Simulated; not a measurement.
# Layer-resolved density of states of puckered PAs bilayer

The density of states of puckered PAs bilayer, projected onto the atoms of each layer (PBE-D3(BJ), 30 × 40 k-points in the plane). Symbols along the top name the layers, the dashed line is the valence edge. The brightest or darkest 1 % of values share one colour.

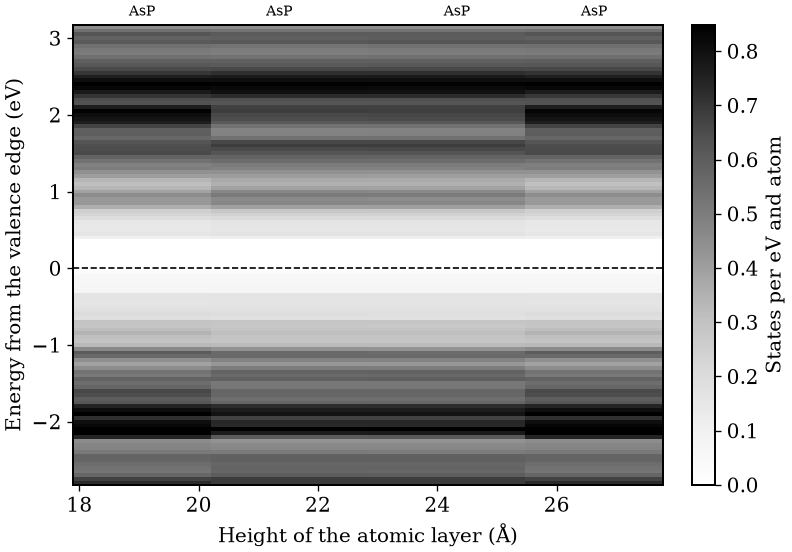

On this mesh of k-points the gap is 0.34 eV, and no layer has states in it. Whether such a sheet can be made isn't tested here.

Values given without a source come from calculations.

Cost of the run (SCF, bands and DOS, PBE-D3(BJ), AsP, 8 atoms, k-mesh 30×40×1, cutoff 420 eV): 9.5 min of wall time on 4 threads of Arm Neoverse V1, shared host.
